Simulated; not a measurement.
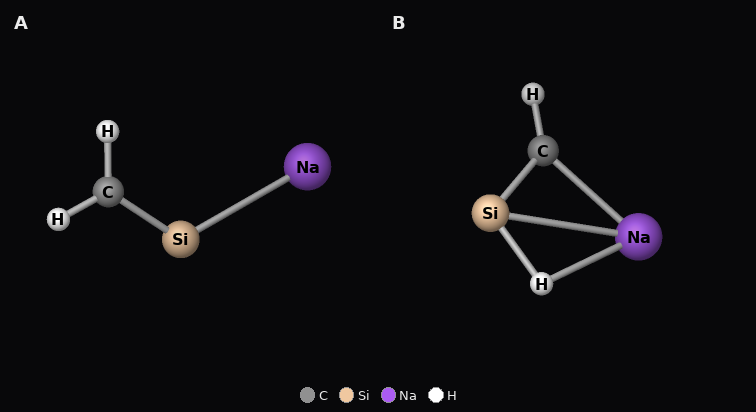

2 stationary structures of one formula. The species is neutral and a spin doublet. Geometries: PBE0-D4/def2-TZVP. Electronic energies: PBE-D4/def2-TZVPP, without zero-point energy. No frequency run is at hand to confirm each as a minimum.

### Which structure is the most stable?

A is lowest (Cs); B lies 0.730 eV above it (Cs).

Cost: of two timed runs behind this (PBE-D4/def2-TZVPP; inputs of 5 atoms), the shorter took 3.7 s of wall time and the longer 3.8 s, on 2 threads of Intel Xeon Platinum 8259CL. The hosts were shared, and the program was a development build.
